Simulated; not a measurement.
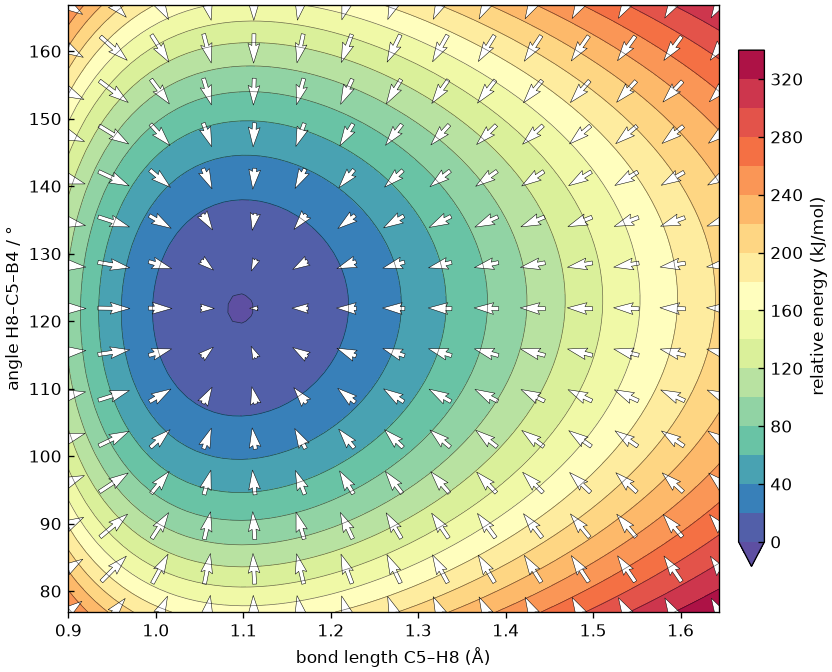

Energy landscape of CH₂B₂ClFO, SMILES FB(Cl)B1CO1. First axis: bond length C5–H8. Second axis: angle H8–C5–B4. Nothing is relaxed (all other coordinates rigid). The grid has 15 × 15 points. Energies are in kJ/mol, from the lowest grid point. The reference is spin-restricted, which grows unreliable where a bond is stretched far. The calculation used RKS PBE0-D4/def2-SVP.

In the figure: filled contours, arrows along the force (downhill), their lengths compressed. Between grid points the surface is interpolated. 

Describe this landscape.

Answer. The lowest grid point is at bond length C5–H8 = 1.112 Å, angle H8–C5–B4 = 121.9°. It is the only kind of minimum in the scanned range. The highest grid point, bond length C5–H8 = 1.644 Å, angle H8–C5–B4 = 76.9°, lies 339 kJ/mol above the lowest. Round the minimum the two coordinates are nearly uncoupled.

Time for the 225 points that were run: 16 min on 1 thread of Arm Neoverse V2, on a shared host.
